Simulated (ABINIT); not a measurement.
**TaO$_{2}$: positron calculation (part 1 of 2)**

TaO$_{2}$ (3 atoms in the cell), computed with Kohn-Sham DFT of a periodic cell, LDA, JTH PAW LDA v2.0, no spin polarisation (ABINIT 10.8.3).

The structure was built on a prototype by a generator; it need not be a known phase.

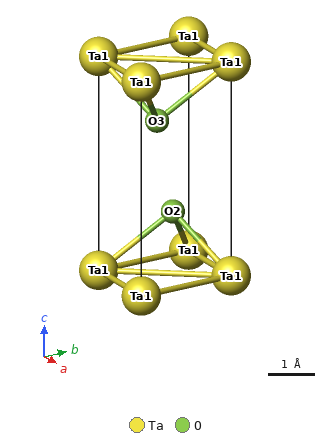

The structure as given in the input (ball-and-stick view of the cell of the calculation, seen slightly off an axis; atoms are numbered from 1 in the order of the input). An atom can appear more than once, as a periodic image. Near neighbours in the periodic cell (some may lie outside the picture): Ta has 6 O at 2.09 Å and 6 Ta at 2.97 Å; O has 3 Ta at 2.09 Å.

Input file:
```
# Datasets
ndtset 2

# Pseudopotentials
pp_dirpath "./"
pseudos "Ta.LDA_PW-JTH.xml, O.LDA_PW-JTH.xml"

# Structure
acell 5.6034229156 5.6034229105 9.0394841302
rprim
     1.0000000000     0.0000000000     0.0000000000
    -0.4999999988     0.8660254045     0.0000000000
     0.0000000000     0.0000000000     1.0000000000
ntypat 2
znucl 73 8
natom 3
typat 1 2 2
xred
            0.0            0.0            0.0
            1/3            2/3   0.2520000000
            2/3            1/3   0.7480000000

# Plane-wave basis
ecut 625.861884 eV
pawecutdg 45.0

# Exchange and correlation
ixc 7

# SCF cycle
nstep 80

# Output
iomode 3
prteig 0
prtebands 0
prtwf 0

# Dataset 1: electrons
kptopt1 1
ngkpt1 4 4 2
nshiftk1 1
shiftk1 0.0 0.0 0.0
nband1 17
occopt1 3
tsmear1 0.00183747
tolvrs1 1.0e-10
prtden1 1

# Dataset 2: positron in the electrons' density
positron2 1
ixcpositron2 1
getden2 1
kptopt2 0
nkpt2 1
kpt2 0.0 0.0 0.0
nband2 1
occopt2 2
occ2 1.0
posocc2 1.0
toldfe2 1.0e-7
nline2 10
nnsclo2 2
optforces2 0
optstress2 0
prtden2 0
```

Run on 1 thread of Intel Xeon (Granite Rapids), 32 GiB of memory available, shared host.

Run as:
```bash
abinit run.abi > log 2>&1
```

Output:
```
.Version 10.8.3 of ABINIT
 DATASET    1 : space group P-3 m 1 (#164); Bravais hP (primitive hexag.)
================================================================================
 Values of the parameters that define the memory need for DATASET  1.
     intxc =       0    ionmov =       0      iscf =      17    lmnmax =      18
     lnmax =       6     mgfft =      40  mpssoang =       3    mqgrid =    3001
     natom =       3  nloc_mem =       2    nspden =       1   nspinor =       1
    nsppol =       1      nsym =      12    n1xccc =       1    ntypat =       2
    occopt =       3   xclevel =       1
       mpw =        1310          nfft =       29160          nkpt =           8
 PAW method is used; the additional fine FFT grid is defined by:
   mgfftf=        60    nfftf =     77760
================================================================================
================================================================================

 DATASET    2 : space group P-3 m 1 (#164); Bravais hP (primitive hexag.)
================================================================================
 Values of the parameters that define the memory need for DATASET  2.
     intxc =       0    ionmov =       0      iscf =      17    lmnmax =      18
     lnmax =       6     mgfft =      40  mpssoang =       3    mqgrid =    3001
     natom =       3  nloc_mem =       2    nspden =       1   nspinor =       1
    nsppol =       1      nsym =      12    n1xccc =       1    ntypat =       2
    occopt =       2   xclevel =       1
       mpw =         646          nfft =       29160          nkpt =           1
 PAW method is used; the additional fine FFT grid is defined by:
   mgfftf=        60    nfftf =     77760
================================================================================
================================================================================

--------------------------------------------------------------------------------
------------- Echo of variables that govern the present computation ------------
--------------------------------------------------------------------------------
 -outvars: echo values of preprocessed input variables --------
            acell      5.6034229156E+00  5.6034229105E+00  9.0394841302E+00 Bohr
              amu      1.80947900E+02  1.59994000E+01
             ecut      2.30000000E+01 Hartree
           getden1          0
           getden2          1
              ixc           7
           jdtset        1    2
           kptopt1          1
           kptopt2          0
         kptrlatt        4    0    0      0    4    0      0    0    2
          kptrlen1     1.80789683E+01
          kptrlen2     3.00000000E+01
            natom           3
            nband1         17
            nband2          1
           ndtset           2
            ngfft          27      27      40
          ngfftdg          36      36      60
             nkpt1          8
             nkpt2          1
            nline1          4
            nline2         10
           nnsclo1          0
           nnsclo2          2
            nstep          80
             nsym          12
           ntypat           2
           occopt1          3
           occopt2          2
        optforces1          2
        optforces2          0
        optstress1          1
        optstress2          0
        pawecutdg      4.50000000E+01 Hartree
         positron1          0
         positron2          1
           prtden1          1
           prtden2          0
        prtebands           0
           prteig           0
            prtwf           0
            rprim      1.0000000000E+00  0.0000000000E+00  0.0000000000E+00
                      -4.9999999880E-01  8.6602540450E-01  0.0000000000E+00
                       0.0000000000E+00  0.0000000000E+00  1.0000000000E+00
           shiftk1     0.00000000E+00  0.00000000E+00  0.00000000E+00
           shiftk2     5.00000000E-01  5.00000000E-01  5.00000000E-01
          spgroup         164
           toldfe1     0.00000000E+00 Hartree
           toldfe2     1.00000000E-07 Hartree
           tolvrs1     1.00000000E-10
           tolvrs2     0.00000000E+00
           tsmear1     1.83747000E-03 Hartree
           tsmear2     1.00000000E-02 Hartree
            typat      1  2  2
           useylm           1
           xangst      0.0000000000E+00  0.0000000000E+00  0.0000000000E+00
                       3.2717642419E-09  1.7119611589E+00  1.2054392272E+00
                       1.4826018556E+00  8.5598057943E-01  3.5780497696E+00
            xcart      0.0000000000E+00  0.0000000000E+00  0.0000000000E+00
                       6.1827383657E-09  3.2351377284E+00  2.2779500008E+00
                       2.8017114609E+00  1.6175688642E+00  6.7615341294E+00
             xred      0.0000000000E+00  0.0000000000E+00  0.0000000000E+00
                       3.3333333333E-01  6.6666666667E-01  2.5200000000E-01
                       6.6666666667E-01  3.3333333333E-01  7.4800000000E-01
            znucl       73.00000    8.00000

================================================================================

 chkinp: Checking input parameters for consistency, jdtset=   1.

 chkinp: Checking input parameters for consistency, jdtset=   2.

================================================================================
== DATASET  1 ==================================================================

--- !DatasetInfo
iteration_state: {dtset: 1, }
dimensions: {natom: 3, nkpt: 8, mband: 17, nsppol: 1, nspinor: 1, nspden: 1, mpw: 1310, }
cutoff_energies: {ecut:  23.0, pawecutdg:  45.0, }
electrons: {nelect:   2.50000000E+01, charge:   0.00000000E+00, occopt:   3.00000000E+00, tsmear:   1.83747000E-03, }
meta: {optdriver: 0, ionmov: 0, optcell: 0, iscf: 17, paral_kgb: 0, }
...

 Exchange-correlation functional for the present dataset will be:
  LDA: Perdew-Wang 92 LSD fit to Ceperley-Alder data - ixc=7
  J.P.Perdew and Y.Wang, PRB 45, 13244 (1992)

 Real(R)+Recip(G) space primitive vectors, cartesian coordinates (Bohr,Bohr^-1):
 R(1)=  5.6034229  0.0000000  0.0000000  G(1)=  0.1784623  0.1030353  0.0000000
 R(2)= -2.8017114  4.8527066  0.0000000  G(2)=  0.0000000  0.2060706  0.0000000
 R(3)=  0.0000000  0.0000000  9.0394841  G(3)=  0.0000000  0.0000000  0.1106258
 Unit cell volume ucvol=  2.4579955E+02 bohr^3
 Angles (23,13,12)=  9.00000000E+01  9.00000000E+01  1.20000000E+02 degrees

 Coarse grid specifications (used for wave-functions):

 getcut: wavevector=  0.0000  0.0000  0.0000  ngfft=  27  27  40
         ecut(hartree)=     23.000   => boxcut(ratio)=   2.04969

 Fine grid specifications (used for densities):

 getcut: wavevector=  0.0000  0.0000  0.0000  ngfft=  36  36  60
         ecut(hartree)=     45.000   => boxcut(ratio)=   2.12754

--- Pseudopotential description ------------------------------------------------
- pspini: atom type   1  psp file is ./Ta.LDA_PW-JTH.xml
 Pseudopotential format is: paw10
 basis_size (lnmax)=  6 (lmn_size= 18), orbitals=   0   0   1   1   2   2
 Spheres core radius: rc_sph= 2.41973345
 Shapefunction is SIN type: shapef(r)=[sin(pi*r/rshp)/(pi*r/rshp)]**2
 Radius for shape functions =  2.11065461
 Compensation charge density is not taken into account in XC energy/potential

- pspini: atom type   2  psp file is ./O.LDA_PW-JTH.xml
 Pseudopotential format is: paw10
 basis_size (lnmax)=  4 (lmn_size=  8), orbitals=   0   0   1   1
 Spheres core radius: rc_sph= 1.41465230
 Shapefunction is SIN type: shapef(r)=[sin(pi*r/rshp)/(pi*r/rshp)]**2
 Radius for shape functions =  1.20231231
 Compensation charge density is not taken into account in XC energy/potential

   2.11888387E+03                                ecore*ucvol(ha*bohr**3)
--------------------------------------------------------------------------------

================================================================================

--- !BeginCycle
iteration_state: {dtset: 1, }
solver: {iscf: 17, nstep: 80, nline: 4, wfoptalg: 10, }
tolerances: {tolvrs: 1.00E-10, }
...

     iter   Etot(hartree)      deltaE(h)  residm     nres2
 ETOT  1  -88.637914242077    -8.864E+01 1.488E+01 4.636E+00
 ETOT  2  -91.811096731304    -3.173E+00 1.543E-01 7.492E+01
 ETOT  3  -91.730040858034     8.106E-02 3.578E-02 3.779E+01
 ETOT  4  -91.670157545866     5.988E-02 7.230E-03 1.118E+01
 ETOT  5  -91.646380094461     2.378E-02 1.031E-02 2.073E+00
 ETOT  6  -91.644325842922     2.054E-03 7.698E-03 6.098E-02
 ETOT  7  -91.644517474991    -1.916E-04 9.121E-04 7.527E-02
 ETOT  8  -91.644446549743     7.093E-05 1.342E-03 5.718E-03
 ETOT  9  -91.644450967520    -4.418E-06 2.043E-04 5.984E-03
 ETOT 10  -91.644444767292     6.200E-06 2.992E-04 7.307E-04
 ETOT 11  -91.644444433876     3.334E-07 5.557E-04 5.276E-04
 ETOT 12  -91.644444138837     2.950E-07 4.991E-04 1.330E-04
 ETOT 13  -91.644443629827     5.090E-07 6.894E-04 8.905E-07
 ETOT 14  -91.644443660880    -3.105E-08 6.205E-04 7.617E-07
 ETOT 15  -91.644443659758     1.122E-09 7.739E-04 1.894E-07
 ETOT 16  -91.644443659498     2.596E-10 6.358E-04 7.107E-09
 ETOT 17  -91.644443659502    -3.183E-12 7.019E-04 5.103E-09
 ETOT 18  -91.644443659493     8.271E-12 5.229E-04 3.716E-10
 ETOT 19  -91.644443659493     1.990E-13 5.218E-04 3.074E-11

 At SCF step   19       nres2   =  3.07E-11 < tolvrs=  1.00E-10 =>converged.

 Cartesian components of stress tensor (hartree/bohr^3)
  sigma(1 1)=  2.59056886E-04  sigma(3 2)=  0.00000000E+00
  sigma(2 2)=  2.59056891E-04  sigma(3 1)=  0.00000000E+00
  sigma(3 3)=  6.96839546E-04  sigma(2 1)= -6.75195159E-11

--- !ResultsGS
iteration_state: {dtset: 1, }
comment   : Summary of ground state results
lattice_vectors:
- [  5.6034229,   0.0000000,   0.0000000, ]
- [ -2.8017114,   4.8527066,   0.0000000, ]
- [  0.0000000,   0.0000000,   9.0394841, ]
lattice_lengths: [   5.60342,    5.60342,    9.03948, ]
lattice_angles: [ 90.000,  90.000, 120.000, ] # degrees, (23, 13, 12)
lattice_volume:   2.4579955E+02
convergence: {deltae:  1.990E-13, res2:  3.074E-11, residm:  5.218E-04, diffor: null, }
etotal    :  -9.16444437E+01
entropy   :   0.00000000E+00
fermie    :   8.62272766E-02
cartesian_stress_tensor: # hartree/bohr^3
- [  2.59056886E-04,  -6.75195159E-11,   0.00000000E+00, ]
- [ -6.75195159E-11,   2.59056891E-04,   0.00000000E+00, ]
- [  0.00000000E+00,   0.00000000E+00,   6.96839546E-04, ]
pressure_GPa:  -1.1915E+01
xred      :
- [  0.0000E+00,   0.0000E+00,   0.0000E+00, Ta]
- [  3.3333E-01,   6.6667E-01,   2.5200E-01,  O]
- [  6.6667E-01,   3.3333E-01,   7.4800E-01,  O]
cartesian_forces: # hartree/bohr
- [ -0.00000000E+00,  -0.00000000E+00,  -4.62592927E-18, ]
- [ -0.00000000E+00,  -0.00000000E+00,  -3.80627220E-02, ]
- [ -0.00000000E+00,  -0.00000000E+00,   3.80627220E-02, ]
force_length_stats: {min:   4.62592927E-18, max:   3.80627220E-02, mean:   2.53751480E-02, }
...

 Integrated electronic density in atomic spheres:
 ------------------------------------------------
 Atom  Sphere_radius  Integrated_density
    1        2.41973         10.69578375
    2        1.41465          4.51610562
    3        1.41465          4.51610562

================================================================================

 ----iterations are completed or convergence reached----

 Mean square residual over all n,k,spin=   38.501E-07; max=  52.177E-05
 reduced coordinates (array xred) for    3 atoms
       0.000000000000      0.000000000000      0.000000000000
       0.333333333333      0.666666666667      0.252000000000
       0.666666666667      0.333333333333      0.748000000000
 rms dE/dt=  1.6219E-01; max dE/dt=  3.4407E-01; dE/dt below (all hartree)
    1       0.000000000000      0.000000000000      0.000000000000
    2       0.000000000000      0.000000000000      0.344067371407
    3       0.000000000000      0.000000000000     -0.344067371407

 cartesian coordinates (angstrom) at end:
    1      0.00000000000000     0.00000000000000     0.00000000000000
    2      0.00000000327176     1.71196115885812     1.20543922718755
    3      1.48260185562365     0.85598057942906     3.57804976958844

 cartesian forces (hartree/bohr) at end:
    1     -0.00000000000000    -0.00000000000000    -0.00000000000000
    2     -0.00000000000000    -0.00000000000000    -0.03806272199290
    3     -0.00000000000000    -0.00000000000000     0.03806272199290
 frms,max,avg= 1.7942939E-02 3.8062722E-02   0.000E+00  0.000E+00  0.000E+00 h/b
```
